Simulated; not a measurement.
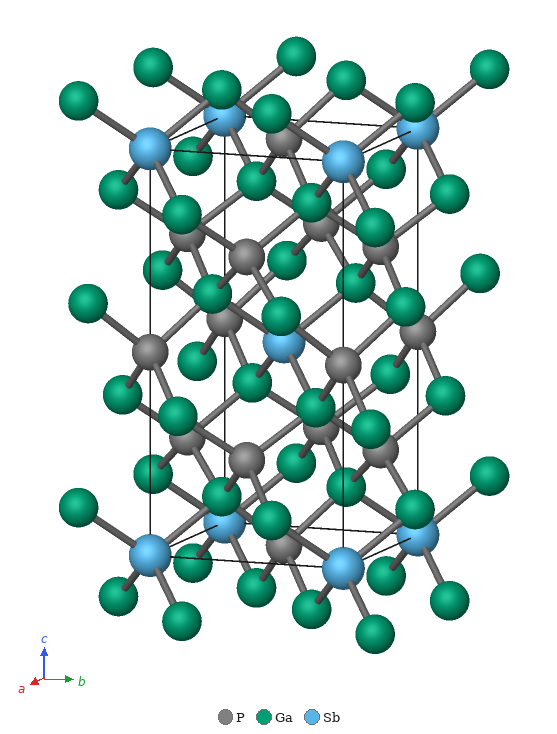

Shown here is a ball-and-stick view of the crystal, taken slightly off an axis. Thin lines show the conventional unit cell, with boundary atoms drawn in all their periodic places. The first bonded neighbours in the surrounding cells are also shown.

Ga4SbP3, space group I-42m (No. 121), a = 5.622 Å, b = 5.622 Å, c = 11.213 Å, α = 90.00°, β = 90.00°, γ = 90.00°. Starting structure: a structure type filled with these elements by a generator (whether the compound takes this form wasn't checked). Earlier steps of the study may have refined or changed the cell and positions. A calculation with the program used it as input.

This one geometry was computed with an electronic-structure code (DFT, plane waves, PAW) at five levels of theory: PBE, r2SCAN, PBE0, PBE with spin-orbit coupling and HSE06. It was relaxed beforehand with r2SCAN.

Which level gives the highest pressure at this volume, and what does that say about its equilibrium volume?

Answer. Highest: PBE (2.3 GPa) and PBE with spin-orbit coupling (2.3 GPa), which points to the largest equilibrium volume. Lowest, with the smallest volume: r2SCAN (0.0 GPa), PBE0 (0.2 GPa) and HSE06 (0.4 GPa). Levels within 0.5 GPa of each other can't be told apart.

How does the band gap change with the level of theory?

Answer. PBE with spin-orbit coupling: a gap of 0.80 eV, direct; PBE: a gap of 0.89 eV, direct; r2SCAN: a gap of 1.25 eV, direct; HSE06: a gap of 1.61 eV, direct; PBE0: a gap of 2.24 eV, direct.

Collect the results in a table.

Answer.
| level | cutoff (eV) | k-mesh of the run's cell | gap (eV) | pressure (GPa) |
| --- | --- | --- | --- | --- |
| PBE | 420 | 6×6×6 | 0.89 | 2.3 |
| r2SCAN | 500 | 6×6×6 | 1.25 | 0.0 |
| PBE0 | 420 | 4×4×4 | 2.24 | 0.2 |
| PBE with spin-orbit coupling | 420 | 6×6×6 | 0.80 | 2.3 |
| HSE06 | 420 | 4×4×4 | 1.61 | 0.4 |

Gaps are taken on the k-mesh, the band path or extra points of each run.

Cost: 5 timed runs behind this (inputs of 8 atoms) needed 22 s to 1.7 min of wall time each (median 26 s), on 2 threads of AMD EPYC 7R13 (Zen 3), plus one NVIDIA H100 GPU for 3 of the runs. For example: PBE band structure, 22 s on 2 threads; r2SCAN single point, 26 s on 2 threads; PBE0 single point, 83 s on one NVIDIA H100 GPU, with 2 threads; HSE06 single point, 1.7 min on one NVIDIA H100 GPU, with 2 threads. The times give a sense of scale, and aren't a controlled comparison. The hosts were shared, and the program was a development build.
